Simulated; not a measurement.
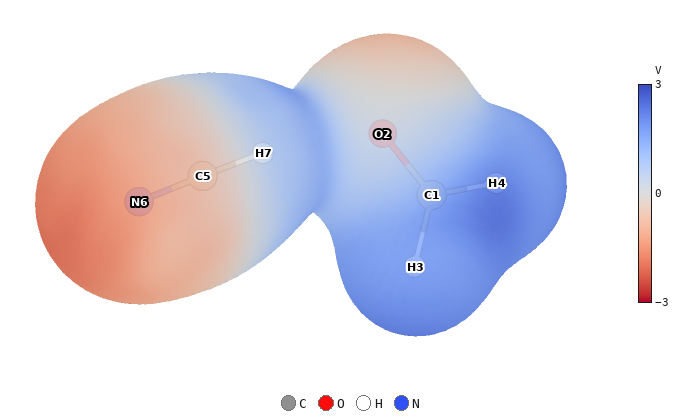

The picture shows: CH2O···HCN (SMILES C=O.C#N). The molecular electrostatic potential painted on the density surface at 0.004 e/bohr³, seen at a tilt; the colour scale runs from red (negative) to blue (positive).

Geometry: PBE0-D4/def2-TZVP.

Theory: RKS PBE0-D4/def2-TZVPPD.

The calculation's input:

```
crystal:
  periodic: [false, false, false]
  atoms:
    - {symbol: C, position_ang: [-0.176256, 0.108426, -1.643021]}
    - {symbol: O, position_ang: [-0.617224, 0.708891, -0.703393]}
    - {symbol: H, position_ang: [0.523272, -0.740016, -1.520485]}
    - {symbol: H, position_ang: [-0.450202, 0.376894, -2.679728]}
    - {symbol: C, position_ang: [0.229243, -0.139161, 2.165615]}
    - {symbol: N, position_ang: [0.626729, -0.560081, 3.155161]}
    - {symbol: H, position_ang: [-0.135563, 0.245144, 1.225951]}
basis:
  gaussian: {orbitals: "def2-TZVPPD.json"}
hamiltonian: {xc: pbe0, dispersion: d4}
output: {orbitals: {seedname: orbitals}}
```

Command:

```sh
dft run in.yaml --threads 2 --pin off --events-out ev --progress --plain --max-ram 5222MiB
```

> Describe the electrostatic potential map.

The most negative region (about −2.0 V, or −46 kcal/mol for a unit charge) lies over N6, the most positive (about +2.4 V, or +55 kcal/mol for a unit charge) over the π face of C1. N6 is a likely acceptor of a hydrogen bond.

The PBE0-D4/def2-TZVPPD run behind this (7 atoms in its input) needed 2.3 s of wall time on 2 threads (processor not recorded). The program was a development build.
